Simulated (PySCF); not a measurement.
```xyz
5
charge -1, multiplicity 1
Ta    0.0830   -0.0054    0.0811
O    -0.1869   -0.1394    1.8058
O     1.8163   -0.0280   -0.1706
Cl   -0.8111    2.0668   -0.7159
Cl   -0.9012   -1.8940   -1.0004
```

Work out the structure from the coordinates.

It has 5 atoms: 1 tantalum, 2 chlorine and 2 oxygen (TaCl2O2(-)). SMILES: `[O]=[Ta-](=[O])([Cl])[Cl]`. The point group is C2v. Coordination: 1 Ta tetrahedral.

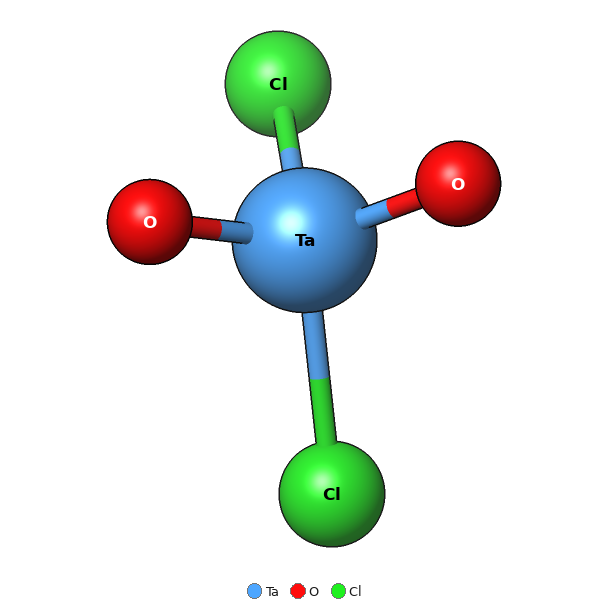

Simulated data, not a measurement (program: PySCF).

The TDDFT wB97X-D/def2-SVPD run behind this (5 atoms in its input) took 16 s on one thread (processor not recorded).
